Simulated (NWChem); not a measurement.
# Single-point calculation of C2H4Si (part 1 of 2)

The run: single-point calculation of C2H4Si. Method and program: SVWN5/6-31+G*, RKS (NWChem 7.3.0).

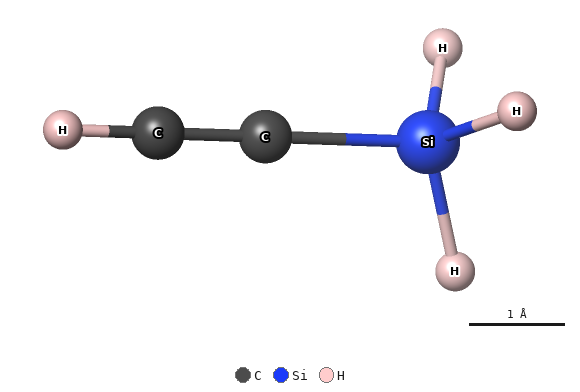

**Figure 1.** The input geometry (ball-and-stick view, seen at a tilt). Bond lengths as drawn: C–C 1.21 Å, C–H 1.07 Å, C–Si 1.82 Å and H–Si 1.48 Å.

## Input
```
start a
memory 2200 mb

geometry units angstroms noautosym nocenter noautoz
C     -0.589460    -1.861710     0.178710
C     -0.227260    -0.716810     0.068910
Si     0.321040     1.013990    -0.097290
H     -0.909760    -2.873810     0.275810
H     -0.103260     1.537990    -1.418490
H     -0.290460     1.827790     0.981410
H      1.799140     1.072590     0.010910
bqSi    -2.629060     2.956010     2.838650
bqS     -1.602650     4.212340     4.229930
bqH     -2.699590     1.552190     3.317650
bqH     -1.823230     3.026890     1.596740
bqH     -4.007660     3.441880     2.577040
bqH     -2.474180     4.004630     5.231290
end

basis spherical bse
C library 6-31+G*
Si library 6-31+G*
H library 6-31+G*
bqSi library Si 6-31+G*
bqS library S 6-31+G*
bqH library H 6-31+G*
end

dft
xc slater vwn_5
grid fine
convergence energy 1e-08
iterations 100
mulliken
noprint "final vectors analysis"
end

task dft
```

Machine: 1 thread of AMD EPYC (Zen 5), 16 GiB of memory available, shared host.

Command:
```bash
nwchem a.nw > a.out
```

## The program's output
```
Northwest Computational Chemistry Package (NWChem) 7.3.0
             --------------------------------------------------------

           Job information
           ---------------

    nwchem branch   = 7.3.0
    use scalapack   = T
    input           = a.nw
    prefix          = a.
    data base       = ./a.db
    status          = startup
    nproc           =        1

           Memory information
           ------------------

    heap     =     72089598 doubles =      550.0 Mbytes
    stack    =     72089595 doubles =      550.0 Mbytes
    global   =    144179200 doubles =     1100.0 Mbytes (distinct from heap & stack)
    total    =    288358393 doubles =     2200.0 Mbytes
    verify   = yes
    hardfail = no

           Directory information
           ---------------------

  0 permanent = .
  0 scratch   = .

                                NWChem Input Module
                                -------------------

 Scaling coordinates for geometry "geometry" by  1.889725989
 (inverse scale =  0.529177249)

                             Geometry "geometry" -> ""
                             -------------------------

 Output coordinates in angstroms (scale by  1.889725989 to convert to a.u.)

  No.       Tag          Charge          X              Y              Z
 ---- ---------------- ---------- -------------- -------------- --------------
    1 C                    6.0000    -0.58946000    -1.86171000     0.17871000
    2 C                    6.0000    -0.22726000    -0.71681000     0.06891000
    3 Si                  14.0000     0.32104000     1.01399000    -0.09729000
    4 H                    1.0000    -0.90976000    -2.87381000     0.27581000
    5 H                    1.0000    -0.10326000     1.53799000    -1.41849000
    6 H                    1.0000    -0.29046000     1.82779000     0.98141000
    7 H                    1.0000     1.79914000     1.07259000     0.01091000
    8 bqSi                 0.0000    -2.62906000     2.95601000     2.83865000
    9 bqS                  0.0000    -1.60265000     4.21234000     4.22993000
   10 bqH                  0.0000    -2.69959000     1.55219000     3.31765000
   11 bqH                  0.0000    -1.82323000     3.02689000     1.59674000
   12 bqH                  0.0000    -4.00766000     3.44188000     2.57704000
   13 bqH                  0.0000    -2.47418000     4.00463000     5.23129000

      Atomic Mass
      -----------

      C                 12.000000
      Si                27.976930
      H                  1.007825

 Effective nuclear repulsion energy (a.u.)      83.0478967512

            Nuclear Dipole moment (a.u.)
            ----------------------------
        X                 Y               Z
 ---------------- ---------------- ----------------
     0.1698863664     0.5466977285    -0.0504556839

            XYZ format geometry
            -------------------
    13
 geometry
 C                    -0.58946000    -1.86171000     0.17871000
 C                    -0.22726000    -0.71681000     0.06891000
 Si                    0.32104000     1.01399000    -0.09729000
 H                    -0.90976000    -2.87381000     0.27581000
 H                    -0.10326000     1.53799000    -1.41849000
 H                    -0.29046000     1.82779000     0.98141000
 H                     1.79914000     1.07259000     0.01091000
 bqSi                 -2.62906000     2.95601000     2.83865000
 bqS                  -1.60265000     4.21234000     4.22993000
 bqH                  -2.69959000     1.55219000     3.31765000
 bqH                  -1.82323000     3.02689000     1.59674000
 bqH                  -4.00766000     3.44188000     2.57704000
 bqH                  -2.47418000     4.00463000     5.23129000

 ==============================================================================
                                internuclear distances
 ------------------------------------------------------------------------------
       center one      |      center two      | atomic units |  angstroms
 ------------------------------------------------------------------------------
    2 C                |   1 C                |     2.27870  |     1.20584
    3 Si               |   2 C                |     3.44528  |     1.82316
    4 H                |   1 C                |     2.01446  |     1.06601
    5 H                |   3 Si               |     2.80303  |     1.48330
    6 H                |   3 Si               |     2.80279  |     1.48317
    7 H                |   3 Si               |     2.80287  |     1.48321
    9 bqS              |   8 bqSi             |     4.03869  |     2.13718
   10 bqH              |   8 bqSi             |     2.80618  |     1.48497
   10 bqH              |   9 bqS              |     5.70432  |     3.01860
   11 bqH              |   3 Si               |     6.41378  |     3.39402
   11 bqH              |   6 H                |     3.85701  |     2.04104
   11 bqH              |   8 bqSi             |     2.80083  |     1.48214
   11 bqH              |   9 bqS              |     5.47291  |     2.89614
   11 bqH              |  10 bqH              |     4.59179  |     2.42987
   12 bqH              |   8 bqSi             |     2.80613  |     1.48494
   12 bqH              |   9 bqS              |     5.70363  |     3.01823
   12 bqH              |  10 bqH              |     4.56300  |     2.41464
   12 bqH              |  11 bqH              |     4.59205  |     2.43001
   13 bqH              |   8 bqSi             |     4.94528  |     2.61693
   13 bqH              |   9 bqS              |     2.53915  |     1.34366
   13 bqH              |  10 bqH              |     5.89379  |     3.11886
   13 bqH              |  11 bqH              |     7.21808  |     3.81964
   13 bqH              |  12 bqH              |     5.88955  |     3.11662
 ------------------------------------------------------------------------------
                         number of included internuclear distances:         23
 ==============================================================================

 ==============================================================================
                                 internuclear angles
 ------------------------------------------------------------------------------
        center 1       |       center 2       |       center 3       |  degrees
 ------------------------------------------------------------------------------
    2 C                |   1 C                |   4 H                |   179.99
    1 C                |   2 C                |   3 Si               |   179.98
    2 C                |   3 Si               |   5 H                |   109.30
    2 C                |   3 Si               |   6 H                |   109.31
    2 C                |   3 Si               |   7 H                |   109.30
    2 C                |   3 Si               |  11 bqH              |   109.12
    5 H                |   3 Si               |   6 H                |   109.64
    5 H                |   3 Si               |   7 H                |   109.64
    5 H                |   3 Si               |  11 bqH              |    93.12
    6 H                |   3 Si               |   7 H                |   109.64
    3 Si               |   6 H                |  11 bqH              |   148.35
    7 H                |   3 Si               |  11 bqH              |   124.73
    3 Si               |   6 H                |  11 bqH              |   148.35
    9 bqS              |   8 bqSi             |  10 bqH              |   111.63
    9 bqS              |   8 bqSi             |  11 bqH              |   104.85
    9 bqS              |   8 bqSi             |  12 bqH              |   111.61
    8 bqSi             |   9 bqS              |  13 bqH              |    94.75
   10 bqH              |   8 bqSi             |  11 bqH              |   109.96
   10 bqH              |   8 bqSi             |  12 bqH              |   108.79
   10 bqH              |   8 bqSi             |  13 bqH              |    94.97
   11 bqH              |   8 bqSi             |  12 bqH              |   109.97
   11 bqH              |   8 bqSi             |  13 bqH              |   135.62
   12 bqH              |   8 bqSi             |  13 bqH              |    94.87
    9 bqS              |   8 bqSi             |  10 bqH              |   111.63
    9 bqS              |   8 bqSi             |  11 bqH              |   104.85
    9 bqS              |   8 bqSi             |  12 bqH              |   111.61
    8 bqSi             |   9 bqS              |  13 bqH              |    94.75
    9 bqS              |  11 bqH              |  10 bqH              |    68.41
    9 bqS              |  12 bqH              |  10 bqH              |    66.43
   10 bqH              |   9 bqS              |  13 bqH              |    81.56
    9 bqS              |  11 bqH              |  12 bqH              |    68.39
   11 bqH              |   9 bqS              |  13 bqH              |   124.40
   12 bqH              |   9 bqS              |  13 bqH              |    81.48
   10 bqH              |   8 bqSi             |   9 bqS              |   111.63
   10 bqH              |   8 bqSi             |  11 bqH              |   109.96
   10 bqH              |   8 bqSi             |  12 bqH              |   108.79
   10 bqH              |   8 bqSi             |  13 bqH              |    94.97
   10 bqH              |  11 bqH              |   9 bqS              |    68.41
   10 bqH              |  12 bqH              |   9 bqS              |    66.43
   10 bqH              |   9 bqS              |  13 bqH              |    81.56
   11 bqH              |  10 bqH              |  12 bqH              |    60.21
   11 bqH              |  10 bqH              |  13 bqH              |    86.06
   10 bqH              |  12 bqH              |  13 bqH              |    67.27
   11 bqH              |   6 H                |   3 Si               |   148.35
    3 Si               |  11 bqH              |   8 bqSi             |   137.17
    3 Si               |  11 bqH              |   9 bqS              |   130.42
    3 Si               |  11 bqH              |  10 bqH              |   102.79
    3 Si               |  11 bqH              |  12 bqH              |   150.52
    3 Si               |  11 bqH              |  13 bqH              |   137.26
    6 H                |  11 bqH              |   8 bqSi             |   129.26
    6 H                |  11 bqH              |   9 bqS              |   117.22
    6 H                |  11 bqH              |  10 bqH              |    97.34
    6 H                |  11 bqH              |  12 bqH              |   153.77
    6 H                |  11 bqH              |  13 bqH              |   124.42
   11 bqH              |   8 bqSi             |   9 bqS              |   104.85
   11 bqH              |   8 bqSi             |  10 bqH              |   109.96
   11 bqH              |   8 bqSi             |  12 bqH              |   109.97
   11 bqH              |   8 bqSi             |  13 bqH              |   135.62
    9 bqS              |  11 bqH              |  10 bqH              |    68.41
    9 bqS              |  11 bqH              |  12 bqH              |    68.39
   11 bqH              |   9 bqS              |  13 bqH              |   124.40
   11 bqH              |  10 bqH              |  12 bqH              |    60.21
   11 bqH              |  10 bqH              |  13 bqH              |    86.06
   11 bqH              |  12 bqH              |  13 bqH              |    86.11
   12 bqH              |   8 bqSi             |   9 bqS              |   111.61
   12 bqH              |   8 bqSi             |  10 bqH              |   108.79
   12 bqH              |   8 bqSi             |  11 bqH              |   109.97
   12 bqH              |   8 bqSi             |  13 bqH              |    94.87
    9 bqS              |  12 bqH              |  10 bqH              |    66.43
   12 bqH              |  11 bqH              |   9 bqS              |    68.39
   12 bqH              |   9 bqS              |  13 bqH              |    81.48
   12 bqH              |  10 bqH              |  11 bqH              |    60.21
   10 bqH              |  12 bqH              |  13 bqH              |    67.27
   11 bqH              |  12 bqH              |  13 bqH              |    86.11
   13 bqH              |   9 bqS              |   8 bqSi             |    94.75
```

Cost: the NWChem run behind this (7 atoms in its input) needed 17 s on one thread of AMD EPYC 9R45 (Zen 5). The machine was shared with other jobs.
